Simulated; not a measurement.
# What SnGe (model cell, started as rocksalt type) distorts into, part 2 of 3

Wanted: the energy along a soft mode of SnGe (model cell, started as rocksalt type) and the structure at the end.

DFT PBEsol, scalar-relativistic, plane waves, PAW; PAW set soft_1.

So far, highest frequency on the path or at a solved wavevector (cm⁻¹): step 2 (phonons on a q mesh) 159. Also lowest frequency on the path (cm⁻¹): step 2 -18.6.

The structure was built from a prototype and need not be the compound's stable phase.

## Step 5: Energy along the mode, all amplitudes (two of the runs are shown above)

An imaginary frequency means negative curvature, so the energy should fall and then rise again as anharmonic terms take over.

Numbers from this step:

- depth at the lowest point sampled: 0.187 meV/atom
- largest atomic shift at that point: 0.14 Å

The energy from the parent by largest atomic shift:

```
largest atomic shift (Å)  energy from the parent (meV/atom)
                   0.000                                  0
                   0.040                             -0.033
                   0.080                             -0.117
                   0.140                             -0.187
                   0.220                               0.29
                   0.320                               2.94
                   0.450                               13.3
```

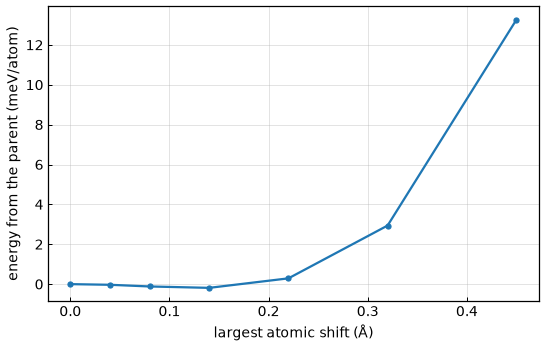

Energy from the parent against largest atomic shift.

Displacement at unit largest shift by atom:

```
atom  x (Å)   y (Å)   z (Å)   size
 Ge1  0.000  -0.707  -0.707  1.000
 Ge2  0.000   0.707   0.707  1.000
 Sn3  0.000   0.690   0.690  0.976
 Sn4  0.000  -0.690  -0.690  0.976
```

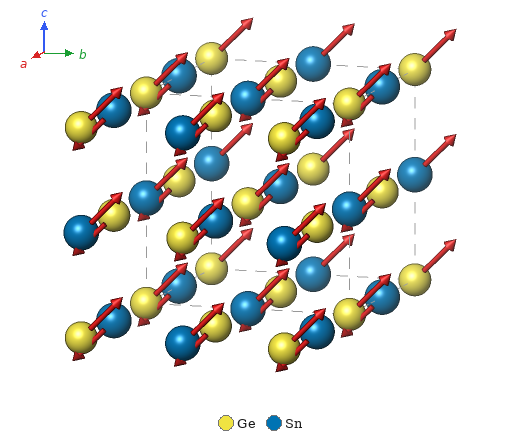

Displacement at unit largest shift as arrows, the longest 1.000 Å. 2×1×1 conventional cells are drawn. Some periodic images of atoms are drawn too.

The lowest of the steps tried is at 0.14 Å, 0.187 meV/atom below the parent; the bottom of the well need not coincide with a step.

## Step 6: Relaxing from the distorted cell

Starting from the lowest point found, all atoms and the cell are let go, so that strain and other modes of the same symmetry can join in.

Input file input.yaml:

```yaml
crystal:
  lattice:
    - [0.0, -2.8520754066, -2.8520754066]
    - [0.0, 2.8520754066, -2.8520754066]
    - [5.7041508132, 0.0, 0.0]
  atoms:
    - { symbol: Ge, position: [0.5347097938, 0.5, 0.5] }
    - { symbol: Ge, position: [-0.0347097938, 0.0, 0.0] }
    - { symbol: Sn, position: [0.4661419911, 0.5, 0.0] }
    - { symbol: Sn, position: [0.0338580089, 0.0, 0.5] }
kpoints:
  mp_grid: { grid: [10, 10, 8] }
hamiltonian:
  xc: pbesol
  pseudopotentials: { kind: paw, paw: { folder: soft_1 }, xc_functional: pbe }
scf:
  occupations: { method: methfessel_paxton, width: 0.2 }
output:
  forces: true
  stress: true
  eigenvalues: true
relax:
  adjacent_minimum: "off"
  f_tol: 0.002
  max_steps: 120
  cell: { stress_tol: 0.03 }
```

Run with:

```sh
$ dft run input.yaml --threads 4 --pin off --max-ram 10240MiB --backend cpu --events-out ev --progress --plain --runs-dir out
```

Numbers of over 12 decimals in the logs are rounded to 6 here.

What it wrote:

```text
[...]
Crystal: 4 atoms, lattice volume = 92.799 Å³
Basis set: ecut = 420 eV, 1827 PW (Γ), exchange–correlation on 54×54×80 points (8 copies of the dense FFT grid, shifted against one another)
Bands: 34, of which v1, the nominal top of the filled ones, is band 28 counted from 1 (27 counted from 0)
Symmetry: 8 space group operations
[...]
k-points: 180 of 800
[...]
SCF iter   1: F=—  HF=-20406.252324 eV  |F-HF|=—  |Δ(HF+E_count)|=         —  Δρ=1.70e-2  dr2=2.46e-1  ethr=3.10e-3  ⟨swp⟩=5.9  Hψ=24303  notcnv=0
[...]
SCF iter   8: F=-20406.208278 eV  HF=-20406.208278 eV  |F-HF|=1.31e-8  |Δ(HF+E_count)|=   7.70e-8  S|Δr|=    0.00e0  Δρ=3.90e-6  dr2=1.57e-8  ethr=1.79e-10  ⟨swp⟩=8.8  Hψ=28906  notcnv=0
SCF 1 converged in 8 iterations: F = -20406.208278 eV  dr2 = 1.57e-8
[...]
relax step   1: F+E_penalty+E_count = -20406.20827790 eV  Δ(F+E_penalty+E_count) = +0.000e0 eV  max|allowed force component| = 4.439e-3 eV/Å  Δτ_max = 0.0000 Å  P = -0.079 GPa  Ω = 92.799 Å³  (8 SCF iters, dr2 threshold 1.00e-7 eV, accepted)
Crystal: 4 atoms, lattice volume = 92.556 Å³
Basis set: ecut = 420 eV, 1843 PW (Γ), exchange–correlation on 54×54×80 points (8 copies of the dense FFT grid, shifted against one another)
[...]
SCF iter   4: F=-20406.209635 eV  HF=-20406.209635 eV  |F-HF|=1.25e-7  |Δ(HF+E_count)|=   2.45e-7  S|Δr|=    0.00e0  Δρ=1.19e-5  dr2=1.23e-7  ethr=7.14e-10  ⟨swp⟩=7.0  Hψ=28463  notcnv=0
SCF 2 converged in 4 iterations: F = -20406.209635 eV  dr2 = 1.23e-7
relax step   2: F+E_penalty+E_count = -20406.20963487 eV  Δ(F+E_penalty+E_count) = -1.357e-3 eV  max|allowed force component| = 5.664e-3 eV/Å  Δτ_max = 0.0040 Å  P = +0.096 GPa  Ω = 92.556 Å³  energy of the carried Pulay correction = +2.505e-5 eV  (4 SCF iters, dr2 threshold 4.00e-7 eV, accepted)
Crystal: 4 atoms, lattice volume = 92.803 Å³
[...]
SCF iter   5: F=-20406.210126 eV  HF=-20406.210126 eV  |F-HF|=5.00e-8  |Δ(HF+E_count)|=   5.28e-8  S|Δr|=    0.00e0  Δρ=7.47e-6  dr2=8.26e-8  ethr=2.17e-10  ⟨swp⟩=5.0  Hψ=23080  notcnv=0
SCF 3 converged in 5 iterations: F = -20406.210126 eV  dr2 = 8.26e-8
relax step   3: F+E_penalty+E_count = -20406.21012570 eV  Δ(F+E_penalty+E_count) = -4.908e-4 eV  max|allowed force component| = 4.603e-3 eV/Å  Δτ_max = 0.0142 Å  P = -0.087 GPa  Ω = 92.803 Å³  energy of the carried Pulay correction = -4.246e-7 eV  (5 SCF iters, dr2 threshold 1.22e-7 eV, accepted)
[... from here on, the SCF cycles and remarks between the steps are left out ...]
relax step   4: F+E_penalty+E_count = -20406.21232338 eV  Δ(F+E_penalty+E_count) = -2.198e-3 eV  max|allowed force component| = 9.706e-3 eV/Å  Δτ_max = 0.0621 Å  P = -0.088 GPa  Ω = 92.646 Å³  energy of the carried Pulay correction = +1.580e-5 eV  (6 SCF iters, dr2 threshold 6.21e-8 eV, accepted)
relax step   5: F+E_penalty+E_count = -20406.20707335 eV  Δ(F+E_penalty+E_count) = +5.250e-3 eV  max|allowed force component| = 4.964e-2 eV/Å  Δτ_max = 0.1453 Å  P = -0.038 GPa  Ω = 92.112 Å³  energy of the carried Pulay correction = +7.102e-5 eV  (7 SCF iters, dr2 threshold 6.74e-8 eV, rejected (line search))
relax step   6: F+E_penalty+E_count = -20406.21426013 eV  Δ(F+E_penalty+E_count) = -1.937e-3 eV  max|allowed force component| = 1.040e-2 eV/Å  Δτ_max = 0.0485 Å  P = -0.026 GPa  Ω = 92.395 Å³  energy of the carried Pulay correction = +4.165e-5 eV  (10 SCF iters, accepted)
relax step   7: F+E_penalty+E_count = -20406.21532893 eV  Δ(F+E_penalty+E_count) = -1.069e-3 eV  max|allowed force component| = 2.388e-2 eV/Å  Δτ_max = 0.0983 Å  P = +0.033 GPa  Ω = 91.948 Å³  energy of the carried Pulay correction = +8.800e-5 eV  (8 SCF iters, dr2 threshold 1.37e-8 eV, accepted)
relax step   8: F+E_penalty+E_count = -20406.21609023 eV  Δ(F+E_penalty+E_count) = -7.613e-4 eV  max|allowed force component| = 1.997e-2 eV/Å  Δτ_max = 0.0160 Å  P = +0.030 GPa  Ω = 91.878 Å³  energy of the carried Pulay correction = +9.527e-5 eV  (4 SCF iters, dr2 threshold 4.00e-7 eV, accepted)
relax step   9: F+E_penalty+E_count = -20406.21662046 eV  Δ(F+E_penalty+E_count) = -5.302e-4 eV  max|allowed force component| = 1.054e-3 eV/Å  Δτ_max = 0.0070 Å  P = +0.003 GPa  Ω = 91.937 Å³  energy of the carried Pulay correction = +8.917e-5 eV  (4 SCF iters, dr2 threshold 2.10e-7 eV, accepted)
relax step  10: F+E_penalty+E_count = -20406.21662835 eV  Δ(F+E_penalty+E_count) = -7.890e-6 eV  max|allowed force component| = 9.297e-4 eV/Å  Δτ_max = 0.0076 Å  P = +0.004 GPa  Ω = 91.966 Å³  energy of the carried Pulay correction = +8.613e-5 eV  (8 SCF iters, accepted)
relax step  11: F+E_penalty+E_count = -20406.21663001 eV  Δ(F+E_penalty+E_count) = -1.658e-6 eV  max|allowed force component| = 4.278e-4 eV/Å  Δτ_max = 0.0025 Å  P = -0.005 GPa  Ω = 91.968 Å³  energy of the carried Pulay correction = +8.588e-5 eV  (8 SCF iters, accepted)
Basis set: ecut = 420 eV, 1819 PW (Γ), exchange–correlation on 60×54×80 points (8 copies of the dense FFT grid, shifted against one another)
[...]
SCF iter   5: F=-20406.216590 eV  HF=-20406.216590 eV  |F-HF|=7.28e-12  |Δ(HF+E_count)|=  8.00e-11  S|Δr|=    0.00e0  Δρ=1.47e-7  dr2=1.44e-11  ethr=1.00e-12  ⟨swp⟩=7.1  Hψ=29489  notcnv=0
SCF 12 converged in 5 iterations: F = -20406.216590 eV  dr2 = 1.44e-11
relax step  12: F+E_penalty+E_count = -20406.21659010 eV  Δ(F+E_penalty+E_count) = +3.991e-5 eV  max|allowed force component| = 4.173e-4 eV/Å  Δτ_max = 0.0000 Å  P = -0.005 GPa  Ω = 91.968 Å³  stress off target by 1.05e-2 GPa  SCF on the basis re-selected at this cell (its energy is not comparable with the rows above)  (5 SCF iters)
basis re-selected at this cell: Δ(F+E_penalty+E_count) = +3.991e-5 eV, ΔP = +0.000 GPa vs the last step (what re-selecting the basis moved, of the pressure what is left beyond the Pulay correction that the steps carried, after the strain that the cell walked since its last selection, with what the two solves' SCF thresholds leave and, on support functions, any second-order correction that the steps lacked; it is no measure of the basis error at this ecutwfc). The dense FFT grid was sized anew with the basis: this SCF ran on 30×27×40 points, the steps before it on 27×27×40, so part of this shift can come from that change (see relax.cell in the input reference). [rest of the remark cut]
SCF converged after 5 iterations
[...]
Free energy (F): -20406.216590 eV
[...]
Internal energy: -20406.214473 eV  (E = F + TS)
E sigma→0 (E₀):  -20406.216061 eV
Entropy (-TS):   -0.002117 eV (-0.529 meV/atom)
Fermi energy:    10.647208 eV
[...]
--- Forces (eV/Å), atoms counted from 1 ---
  atom   1  Ge     0.00000000    -0.00032995    -0.00032995
  atom   2  Ge     0.00000000     0.00032995     0.00032995
  atom   3  Sn     0.00000000    -0.00041731    -0.00041731
  atom   4  Sn     0.00000000     0.00041731     0.00041731
  max |Σ_I F_I| component: 8.67e-19 eV/Å
--- Stress (GPa, compression-positive) ---
       -0.010463      -0.000000       0.000000
       -0.000000      -0.001700       0.002593
        0.000000       0.002593      -0.001700
  P = ⅓ Tr σ = -0.0046 GPa (-0.046 kbar)
--- Band table (eV; the first three rows and the last of 180) ---
  k-point 0: bands = [... 24 lower, 7.6516, 8.1202, 10.1342, 10.3601, 11.1223, 11.1466, 14.0414, 15.5057, ... 2 higher]
  k-point 1: bands = [... 24 lower, 7.7005, 8.1977, 9.5437, 10.0204, 10.9481, 12.0872, 13.8624, 15.9025, ... 2 higher]
  k-point 2: bands = [... 24 lower, 7.7793, 8.4269, 8.6821, 9.7070, 10.4600, 13.3670, 13.6995, 14.6442, ... 2 higher]
  k-point 179: bands = [... 24 lower, 6.2510, 6.2510, 6.3181, 6.3181, 13.3846, 13.3846, 13.9588, 13.9588, ... 2 higher]
--- Relaxed structure (11 steps of the walk, 10 accepted, 1 SCFs on fresh bases) ---
  F+E_penalty+E_count = -20406.21659010 eV   max|allowed force component| = 4.173e-4 eV/Å   (the final SCF, on the basis selected at the relaxed cell)
  cell:  # Å, volume = 91.9684 Å³
    - [0, -2.916555, -2.916555]
    - [0, 2.854276, -2.854276]
    - [5.523857, 0, 0]
  atoms:
    - { symbol: Ge, position: [0.590632, 0.5, 0.5] }
    - { symbol: Ge, position: [-0.090632, 0.0, 0] }
    - { symbol: Sn, position: [0.410160, 0.500000, 0] }
    - { symbol: Sn, position: [0.089840, 0.0, 0.5] }
```

Run time: 84 s. Hardware: 4 threads of Arm Neoverse V2, shared host; peak memory 0.71 GiB; 5.5 min of CPU time.

Step by step:

```
step  energy less that of the first step (eV)  largest force component (eV/Å)  pressure (GPa)  volume (Å³)
   1                                   0.0000                          0.0044           -0.08        92.80
   2                                  -0.0014                          0.0057            0.10        92.56
   3                                  -0.0018                          0.0046           -0.09        92.80
   4                                  -0.0040                          0.0097           -0.09        92.65
   5                                   0.0012                          0.0496           -0.04        92.11
   6                                  -0.0060                          0.0104           -0.03        92.40
   7                                  -0.0071                          0.0239            0.03        91.95
   8                                  -0.0078                          0.0200            0.03        91.88
   9                                  -0.0083                          0.0011            0.00        91.94
  10                                  -0.0084                          0.0009            0.00        91.97
  11                                  -0.0084                          0.0004            0.00        91.97
 12*                                  -0.0083                          0.0004            0.00        91.97
```

Relaxation steps marked * repeat the geometry before them on a plane-wave basis chosen anew for their cell, so energy and pressure can jump there. Relaxation step 5 was tried and not accepted.

The run keeps the 8 symmetry operations that it works with, so distortions that break them were not tested.

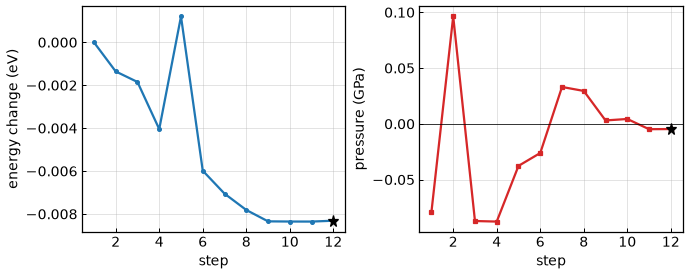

Energy and pressure along the relaxation. Stars mark steps on a basis chosen anew.

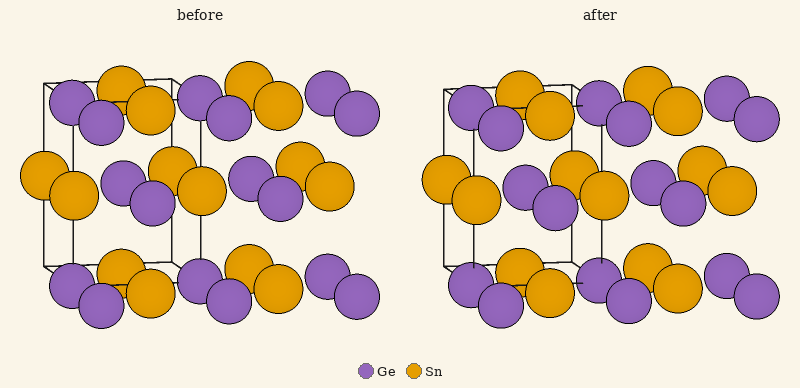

Before and after, at one scale.

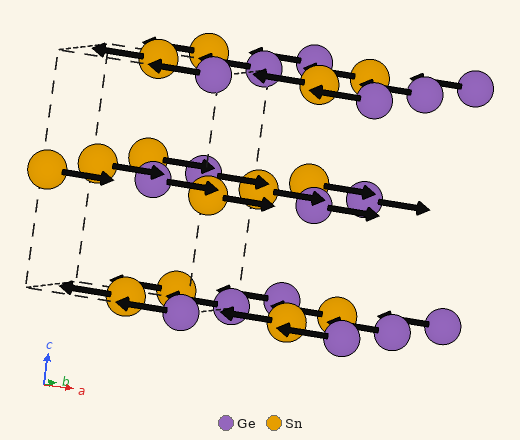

Displacements in the relaxation, exaggerated, measured against the changing cell; the longest in the cell stands for 0.23 Å. 2×2×1 cells are drawn. Some periodic images of atoms are drawn too.

```
     cell as run  before  after  change
           a (Å)   4.033  4.125  +2.3 %
           b (Å)   4.033  4.037  +0.1 %
           c (Å)   5.704  5.524  -3.2 %
volume (Å³/atom)   23.20  22.99  -0.9 %
```

The atoms that moved most (Å, as changes of fractional coordinates times the final cell):

```
atom     dx      dy      dz  length
 Sn3  0.000   0.163   0.163   0.231
 Sn4  0.000  -0.163  -0.163   0.231
 Ge1  0.000  -0.163  -0.163   0.231
 Ge2  0.000   0.163   0.163   0.231
```

This step gave:

| Quantity | Value |
| --- | --- |
| pressure | -0.004621 GPa |
| volume per atom | 22.99 Å³ |

The distorted start has space group Pmmn; the relaxation ends in Pmmn.

## Step 7: The new phase in its own primitive cell

The relaxed structure is symmetrised, reduced to its primitive cell and relaxed tightly, as its phonons need.

input.yaml, the sections that differ from step 6:

```yaml
crystal:
  lattice:
    - [4.0365559612, 0.0, 0.0]
    - [0.0, 5.5238569505, 0.0]
    - [0.0, 0.0, 4.1246317377]
  atoms:
    - { symbol: Ge, position: [0.5, 0.5, 0.3406319011] }
    - { symbol: Ge, position: [0.0, 0.0, 0.6593680989] }
    - { symbol: Sn, position: [0.5, 0.0, 0.1601597981] }
    - { symbol: Sn, position: [0.0, 0.5, 0.8398402019] }
kpoints:
  mp_grid: { grid: [10, 8, 10] }
relax:
  adjacent_minimum: "off"
  f_tol: 0.001
  max_steps: 60
  cell: { stress_tol: 0.01 }
# hamiltonian, scf, output: as in step 6
```

What it wrote:

```text
[...]
Crystal: 4 atoms, lattice volume = 91.968 Å³
Basis set: ecut = 420 eV, 1819 PW (Γ), exchange–correlation on 54×80×60 points (8 copies of the dense FFT grid, shifted against one another)
Bands: 34, of which v1, the nominal top of the filled ones, is band 28 counted from 1 (27 counted from 0)
Symmetry: 8 space group operations
[...]
k-points: 180 of 800
[...]
--- Relaxed structure (2 steps of the walk, 2 accepted, 1 SCFs on fresh bases) ---
[...]
cell:  # Å, volume = 91.9551 Å³
    - [4.036238, 0, 0]
    - [0, 5.523222, 0]
    - [0, 0, 4.124835]
  atoms:
    - { symbol: Ge, position: [0.5, 0.5, 0.340681] }
    - { symbol: Ge, position: [0.0, 0, 0.659319] }
    - { symbol: Sn, position: [0.5, 0, 0.160159] }
    - { symbol: Sn, position: [0.0, 0.5, 0.839841] }
[key lines of the parts left out:]
SCF converged after 7 iterations
Free energy (F): -20406.216590 eV
Fermi energy:    10.649575 eV
P = ⅓ Tr σ = 0.0048 GPa (0.048 kbar)
```

Wall time 21 s (4 threads); peak memory 0.71 GiB; 84 s of CPU time.

Little changed from the start: no atom moved by 0.005 Å and no cell edge by 0.1 %.

This step gave:

- pressure: 0.004784 GPa

The largest force component left is 0.23 meV/Å and the pressure is 0.005 GPa, within the tolerances set. The cell now holds 22.99 Å³/atom.

(Continued in part 3 of 3.)

[Logs are printed without paths, hosts, clocks, repeated set-up lines and the standing remarks that a program may print on its own settings, such as how far it seeks lower states.]

[Hosts, paths, dates, database ids (printed as entryN), source tags and the programs' standing remarks are cut or masked in the printed files.]
